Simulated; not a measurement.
## Run report: AlH₄OF, nudged elastic band (part 1 of 2)

The run: nudged elastic band of AlH₄OF. Method and program: RKS B3LYP-D4/def2-SVP.

The run did not end well. One setting was made poor on purpose. It belongs to a series of runs on one base structure; here: band between the two ends.

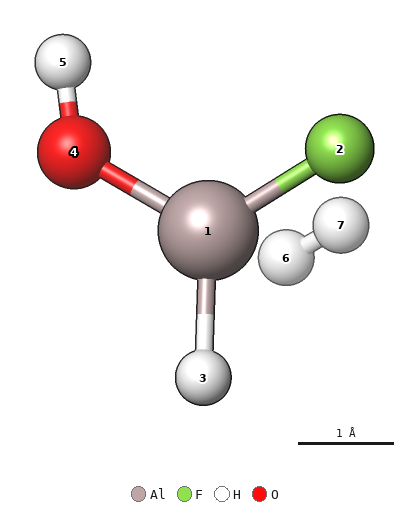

Fig. 1: The starting structure (ball-and-stick view, seen at a tilt; atoms are numbered from 1 in the order of the input). Sticks mark near contacts. Bond lengths as drawn: Al–F 1.67 Å, Al–H 1.56 Å, Al–O 1.69 Å, H–H 0.76 Å and H–O 0.96 Å.

What the run reported

- outcome: not converged
- highest image above the start (band not converged): 1.390 eV
- highest image above the end: 0.037 eV
- hardware: 1 thread of Intel Xeon (Sapphire Rapids), 32 GiB of memory available, shared host
- wall time: 6.7 min
- peak memory: 0.14 GiB

Diagnosis

The run did not converge: “NEB band did not converge after 60 iterations: max|band force component| = 1.13e-1 eV/Å (threshold 5.0e-2); raise `neb.max_iterations` in a new run, which can start from the last band evaluated (`neb.initial_path`, with `crystal.atoms` and `neb.final_atoms` set to its first and last images), add images, or start from endpoints closer to local minima …” Its last values aren't those of a finished run. A deliberately poor setting: step length.

Input
```yaml
crystal:
  periodic: [false, false, false]
  atoms:
    - { symbol: Al, position_ang: [0.046489, -0.226431, 0.080722] }
    - { symbol: F, position_ang: [0.012672, -0.637031, 1.70211] }
    - { symbol: H, position_ang: [1.397378, 0.114958, -0.623887] }
    - { symbol: O, position_ang: [-1.365945, -0.345311, -0.848418] }
    - { symbol: H, position_ang: [-2.24587, -0.592974, -0.551936] }
    - { symbol: H, position_ang: [-0.288288, 2.129759, 0.691737] }
    - { symbol: H, position_ang: [-0.204935, 1.76993, 1.35937] }
basis:
  gaussian: { orbitals: def2-SVP }
hamiltonian:
  xc: b3lyp
  dispersion: d4
neb:
  order_check: false
  images: 5
  f_tol: 0.05
  max_iterations: 60
  max_displacement: 0.02
  optimiser: fire
  final_atoms:
    - { symbol: Al, position_ang: [-0.11733836, 0.42885103, -0.14809847] }
    - { symbol: F, position_ang: [0.02553148, 0.11898252, 1.90613403] }
    - { symbol: H, position_ang: [1.20779785, -0.20493796, -0.73033264] }
    - { symbol: O, position_ang: [-1.66922861, -0.16743111, -0.54748392] }
    - { symbol: H, position_ang: [-1.86962599, -0.97702116, -1.02377354] }
    - { symbol: H, position_ang: [-0.15784301, 1.94626853, 0.41170992] }
    - { symbol: H, position_ang: [-0.06779236, 1.06818815, 1.94154263] }
  initial_path:
    images:
      - { positions_ang: [[0.046489, -0.226431, 0.080722], [0.012672, -0.637031, 1.70211], [1.397378, 0.114958, -0.623887], [-1.365945, -0.345311, -0.848418], [-2.24587, -0.592974, -0.551936], [-0.288288, 2.129759, 0.691737], [-0.204935, 1.76993, 1.35937]] }
      - { positions_ang: [[0.03085459, -0.1497687, 0.05218668], [0.00949219, -0.43264426, 1.81304953], [1.38132786, 0.08138088, -0.67831097], [-1.42511642, -0.22510352, -0.86298689], [-2.18148014, -0.67337755, -0.59933803], [-0.26958923, 2.00156629, 0.6629881], [-0.19398785, 1.61084685, 1.42210959]] }
      - { positions_ang: [[0.01522018, -0.0731064, 0.02365136], [0.00631238, -0.22825752, 1.92398905], [1.36527773, 0.04780376, -0.73273494], [-1.48428785, -0.10489604, -0.87755578], [-2.11709028, -0.7537811, -0.64674007], [-0.25089046, 1.87337359, 0.6342392], [-0.18304071, 1.45176371, 1.48484917]] }
      - { positions_ang: [[-0.00041423, 0.0035559, -0.00488396], [0.00313257, -0.02387078, 2.03492858], [1.34922759, 0.01422664, -0.78715891], [-1.54345927, 0.01531144, -0.89212466], [-2.05270041, -0.83418465, -0.6941421], [-0.23219168, 1.74518088, 0.60549029], [-0.17209356, 1.29268056, 1.54758876]] }
      - { positions_ang: [[-0.03938894, 0.14532094, -0.05262213], [0.01059887, 0.02374699, 1.99199706], [1.30208434, -0.05882822, -0.76821682], [-1.58538238, -0.04560275, -0.77724442], [-1.99167561, -0.88179682, -0.80401925], [-0.20740879, 1.8122101, 0.54089684], [-0.13732649, 1.21784976, 1.67890671]] }
      - { positions_ang: [[-0.07836365, 0.28708599, -0.1003603], [0.01806518, 0.07136475, 1.94906555], [1.25494109, -0.13188309, -0.74927473], [-1.62730549, -0.10651693, -0.66236417], [-1.9306508, -0.92940899, -0.91389639], [-0.1826259, 1.87923932, 0.47630338], [-0.10255943, 1.14301896, 1.81022467]] }
      - { positions_ang: [[-0.11733836, 0.42885103, -0.14809847], [0.02553148, 0.11898252, 1.90613403], [1.20779785, -0.20493796, -0.73033264], [-1.66922861, -0.16743111, -0.54748392], [-1.86962599, -0.97702116, -1.02377354], [-0.15784301, 1.94626853, 0.41170992], [-0.06779236, 1.06818815, 1.94154263]] }
```

Launch command:
```bash
dft run input.yaml --threads 1 --pin off --max-ram 2048MiB --backend cpu --events-out ev --progress --plain --runs-dir out
```

Log
```
Engine: dft, x86_64-unknown-linux-gnu
Functional definition: B3LYP
  parameter a0 = 0.2
  parameter ax = 0.72
  parameter ac = 0.81
  exchange = (1 - a0 - ax)*slater_x + ax*b88_x + a0*exact_x
  correlation = (1 - ac)*vwn_rpa_c + ac*lyp_c
658 factors; integrals over basis functions are off by at most 4.4e-4 eV
mean field evaluation 1: about -11416.5500 eV, gradient 6.4e1 eV
mean field evaluation 2: about -11396.2882 eV, gradient 1.2e2 eV
mean field evaluation 4: about -11423.3019 eV, gradient 8.4e0 eV
mean field evaluation 8: about -11423.4139 eV, gradient 1.3e-2 eV
mean field -11423.41387055 eV, -419.8027166748 hartree, gradient 6.4e-5 eV, S^2 0.000000; 0 other end points of the search recorded, 0 dependent functions left out
the calculation of the forces begins
reference -11423.41409428 eV, -419.8027248965 hartree; 17, 17 occupied and 49, 49 virtual orbitals, 658 factors
660 factors; integrals over basis functions are off by at most 1.6e-3 eV
mean field evaluation 16: about -11421.7490 eV, gradient 1.2e1 eV
mean field -11422.06638042 eV, -419.7531973260 hartree, gradient 1.5e-5 eV, S^2 0.000000; 0 other end points of the search recorded, 0 dependent functions left out
[... from here on the field's lines of each further geometry are left out, up to the last ...]
NEB iter   1: max|band force component| = 2.690e0 eV/Å  barrier→ = 2.0144 eV  barrier← = 0.6618 eV  Δτ_max = 0.0200 Å  (158 SCF iters)
NEB iter   2: max|band force component| = 2.305e0 eV/Å  barrier→ = 1.8648 eV  barrier← = 0.5122 eV  Δτ_max = 0.0200 Å  (127 SCF iters)
NEB iter   3: max|band force component| = 2.242e0 eV/Å  barrier→ = 1.7700 eV  barrier← = 0.4174 eV  Δτ_max = 0.0200 Å  (126 SCF iters)
NEB iter   4: max|band force component| = 2.112e0 eV/Å  barrier→ = 1.6951 eV  barrier← = 0.3425 eV  Δτ_max = 0.0200 Å  (126 SCF iters)
NEB iter   5: max|band force component| = 1.923e0 eV/Å  barrier→ = 1.6355 eV  barrier← = 0.2829 eV  Δτ_max = 0.0200 Å  (130 SCF iters)
NEB iter   6: max|band force component| = 1.678e0 eV/Å  barrier→ = 1.5866 eV  barrier← = 0.2340 eV  Δτ_max = 0.0200 Å  (130 SCF iters)
NEB iter   7: max|band force component| = 1.389e0 eV/Å  barrier→ = 1.5453 eV  barrier← = 0.1926 eV  Δτ_max = 0.0200 Å  (121 SCF iters)
NEB iter   8: max|band force component| = 1.075e0 eV/Å  barrier→ = 1.5089 eV  barrier← = 0.1563 eV  Δτ_max = 0.0162 Å  (120 SCF iters)
NEB iter   9: max|band force component| = 8.224e-1 eV/Å  barrier→ = 1.4811 eV  barrier← = 0.1285 eV  Δτ_max = 0.0200 Å  (121 SCF iters)
NEB iter  10: max|band force component| = 6.400e-1 eV/Å  barrier→ = 1.4501 eV  barrier← = 0.0974 eV  Δτ_max = 0.0101 Å  (120 SCF iters)
NEB iter  11: max|band force component| = 5.688e-1 eV/Å  barrier→ = 1.4346 eV  barrier← = 0.0820 eV  Δτ_max = 0.0193 Å  (120 SCF iters)
NEB iter  12: max|band force component| = 4.811e-1 eV/Å  barrier→ = 1.4083 eV  barrier← = 0.0557 eV  CI = image 4  Δτ_max = 0.0200 Å  (123 SCF iters)
NEB iter  13: max|band force component| = 3.887e-1 eV/Å  barrier→ = 1.3989 eV  barrier← = 0.0462 eV  CI = image 5  Δτ_max = 0.0066 Å  (120 SCF iters)
NEB iter  14: max|band force component| = 3.797e-1 eV/Å  barrier→ = 1.3982 eV  barrier← = 0.0456 eV  CI = image 5  Δτ_max = 0.0130 Å  (108 SCF iters)
NEB iter  15: max|band force component| = 3.480e-1 eV/Å  barrier→ = 1.3972 eV  barrier← = 0.0446 eV  CI = image 5  Δτ_max = 0.0190 Å  (120 SCF iters)
NEB iter  16: max|band force component| = 2.885e-1 eV/Å  barrier→ = 1.3963 eV  barrier← = 0.0437 eV  CI = image 5  Δτ_max = 0.0200 Å  (122 SCF iters)
NEB iter  17: max|band force component| = 2.449e-1 eV/Å  barrier→ = 1.3962 eV  barrier← = 0.0436 eV  CI = image 5  Δτ_max = 0.0041 Å  (122 SCF iters)
NEB iter  18: max|band force component| = 2.553e-1 eV/Å  barrier→ = 1.3964 eV  barrier← = 0.0437 eV  CI = image 5  Δτ_max = 0.0083 Å  (99 SCF iters)
NEB iter  19: max|band force component| = 2.472e-1 eV/Å  barrier→ = 1.3967 eV  barrier← = 0.0441 eV  CI = image 5  Δτ_max = 0.0124 Å  (115 SCF iters)
NEB iter  20: max|band force component| = 2.121e-1 eV/Å  barrier→ = 1.3974 eV  barrier← = 0.0448 eV  CI = image 5  Δτ_max = 0.0158 Å  (121 SCF iters)
NEB iter  21: max|band force component| = 1.883e-1 eV/Å  barrier→ = 1.3986 eV  barrier← = 0.0459 eV  CI = image 5  Δτ_max = 0.0188 Å  (121 SCF iters)
NEB iter  22: max|band force component| = 1.736e-1 eV/Å  barrier→ = 1.4002 eV  barrier← = 0.0475 eV  CI = image 5  Δτ_max = 0.0200 Å  (121 SCF iters)
NEB iter  23: max|band force component| = 1.521e-1 eV/Å  barrier→ = 1.4021 eV  barrier← = 0.0495 eV  CI = image 5  Δτ_max = 0.0024 Å  (127 SCF iters)
NEB iter  24: max|band force component| = 1.586e-1 eV/Å  barrier→ = 1.4023 eV  barrier← = 0.0497 eV  CI = image 5  Δτ_max = 0.0050 Å  (101 SCF iters)
NEB iter  25: max|band force component| = 1.581e-1 eV/Å  barrier→ = 1.4028 eV  barrier← = 0.0502 eV  CI = image 5  Δτ_max = 0.0076 Å  (106 SCF iters)
NEB iter  26: max|band force component| = 1.456e-1 eV/Å  barrier→ = 1.4035 eV  barrier← = 0.0509 eV  CI = image 5  Δτ_max = 0.0098 Å  (121 SCF iters)
NEB iter  27: max|band force component| = 1.351e-1 eV/Å  barrier→ = 1.4043 eV  barrier← = 0.0517 eV  CI = image 5  Δτ_max = 0.0119 Å  (121 SCF iters)
NEB iter  28: max|band force component| = 1.256e-1 eV/Å  barrier→ = 1.4051 eV  barrier← = 0.0524 eV  CI = image 5  Δτ_max = 0.0138 Å  (126 SCF iters)
NEB iter  29: max|band force component| = 9.713e-2 eV/Å  barrier→ = 1.4056 eV  barrier← = 0.0529 eV  CI = image 5  Δτ_max = 0.0165 Å  (126 SCF iters)
NEB iter  30: max|band force component| = 8.621e-2 eV/Å  barrier→ = 1.4054 eV  barrier← = 0.0528 eV  CI = image 5  Δτ_max = 0.0188 Å  (126 SCF iters)
NEB iter  31: max|band force component| = 9.892e-2 eV/Å  barrier→ = 1.4037 eV  barrier← = 0.0510 eV  CI = image 5  Δτ_max = 0.0200 Å  (126 SCF iters)
NEB iter  32: max|band force component| = 1.902e-1 eV/Å  barrier→ = 1.3992 eV  barrier← = 0.0466 eV  CI = image 5  Δτ_max = 0.0065 Å  (127 SCF iters)
NEB iter  33: max|band force component| = 3.763e-1 eV/Å  barrier→ = 1.3987 eV  barrier← = 0.0460 eV  CI = image 5  Δτ_max = 0.0034 Å  (112 SCF iters)
NEB iter  34: max|band force component| = 1.272e-1 eV/Å  barrier→ = 1.3985 eV  barrier← = 0.0459 eV  CI = image 5  Δτ_max = 0.0039 Å  (94 SCF iters)
NEB iter  35: max|band force component| = 2.672e-1 eV/Å  barrier→ = 1.3983 eV  barrier← = 0.0457 eV  CI = image 5  Δτ_max = 0.0006 Å  (103 SCF iters)
NEB iter  36: max|band force component| = 2.184e-1 eV/Å  barrier→ = 1.3983 eV  barrier← = 0.0456 eV  CI = image 5  Δτ_max = 0.0011 Å  (83 SCF iters)
NEB iter  37: max|band force component| = 1.296e-1 eV/Å  barrier→ = 1.3982 eV  barrier← = 0.0456 eV  CI = image 5  Δτ_max = 0.0013 Å  (86 SCF iters)
NEB iter  38: max|band force component| = 1.249e-1 eV/Å  barrier→ = 1.3981 eV  barrier← = 0.0455 eV  CI = image 5  Δτ_max = 0.0012 Å  (88 SCF iters)
NEB iter  39: max|band force component| = 1.262e-1 eV/Å  barrier→ = 1.3980 eV  barrier← = 0.0454 eV  CI = image 5  Δτ_max = 0.0002 Å  (87 SCF iters)
NEB iter  40: max|band force component| = 1.258e-1 eV/Å  barrier→ = 1.3980 eV  barrier← = 0.0454 eV  CI = image 5  Δτ_max = 0.0005 Å  (83 SCF iters)
NEB iter  41: max|band force component| = 1.250e-1 eV/Å  barrier→ = 1.3980 eV  barrier← = 0.0453 eV  CI = image 5  Δτ_max = 0.0007 Å  (82 SCF iters)
NEB iter  42: max|band force component| = 1.240e-1 eV/Å  barrier→ = 1.3979 eV  barrier← = 0.0453 eV  CI = image 5  Δτ_max = 0.0010 Å  (86 SCF iters)
NEB iter  43: max|band force component| = 1.228e-1 eV/Å  barrier→ = 1.3978 eV  barrier← = 0.0452 eV  CI = image 5  Δτ_max = 0.0012 Å  (86 SCF iters)
NEB iter  44: max|band force component| = 1.217e-1 eV/Å  barrier→ = 1.3977 eV  barrier← = 0.0451 eV  CI = image 5  Δτ_max = 0.0014 Å  (86 SCF iters)
NEB iter  45: max|band force component| = 1.206e-1 eV/Å  barrier→ = 1.3975 eV  barrier← = 0.0449 eV  CI = image 5  Δτ_max = 0.0019 Å  (87 SCF iters)
NEB iter  46: max|band force component| = 1.196e-1 eV/Å  barrier→ = 1.3974 eV  barrier← = 0.0447 eV  CI = image 5  Δτ_max = 0.0024 Å  (88 SCF iters)
NEB iter  47: max|band force component| = 1.185e-1 eV/Å  barrier→ = 1.3972 eV  barrier← = 0.0445 eV  CI = image 5  Δτ_max = 0.0030 Å  (87 SCF iters)
NEB iter  48: max|band force component| = 1.167e-1 eV/Å  barrier→ = 1.3969 eV  barrier← = 0.0443 eV  CI = image 5  Δτ_max = 0.0038 Å  (91 SCF iters)
NEB iter  49: max|band force component| = 1.138e-1 eV/Å  barrier→ = 1.3966 eV  barrier← = 0.0440 eV  CI = image 5  Δτ_max = 0.0047 Å  (95 SCF iters)
NEB iter  50: max|band force component| = 1.140e-1 eV/Å  barrier→ = 1.3962 eV  barrier← = 0.0436 eV  CI = image 5  Δτ_max = 0.0058 Å  (96 SCF iters)
NEB iter  51: max|band force component| = 1.153e-1 eV/Å  barrier→ = 1.3957 eV  barrier← = 0.0431 eV  CI = image 5  Δτ_max = 0.0071 Å  (95 SCF iters)
NEB iter  52: max|band force component| = 1.152e-1 eV/Å  barrier→ = 1.3952 eV  barrier← = 0.0425 eV  CI = image 5  Δτ_max = 0.0086 Å  (100 SCF iters)
NEB iter  53: max|band force component| = 1.131e-1 eV/Å  barrier→ = 1.3945 eV  barrier← = 0.0418 eV  CI = image 5  Δτ_max = 0.0106 Å  (106 SCF iters)
NEB iter  54: max|band force component| = 1.153e-1 eV/Å  barrier→ = 1.3936 eV  barrier← = 0.0410 eV  CI = image 5  Δτ_max = 0.0131 Å  (109 SCF iters)
NEB iter  55: max|band force component| = 1.061e-1 eV/Å  barrier→ = 1.3925 eV  barrier← = 0.0399 eV  CI = image 5  Δτ_max = 0.0159 Å  (111 SCF iters)
NEB iter  56: max|band force component| = 1.143e-1 eV/Å  barrier→ = 1.3913 eV  barrier← = 0.0387 eV  CI = image 5  Δτ_max = 0.0188 Å  (117 SCF iters)
NEB iter  57: max|band force component| = 1.677e-1 eV/Å  barrier→ = 1.3900 eV  barrier← = 0.0374 eV  CI = image 5  Δτ_max = 0.0029 Å  (115 SCF iters)
NEB iter  58: max|band force component| = 1.156e-1 eV/Å  barrier→ = 1.3899 eV  barrier← = 0.0373 eV  CI = image 5  Δτ_max = 0.0027 Å  (93 SCF iters)
```
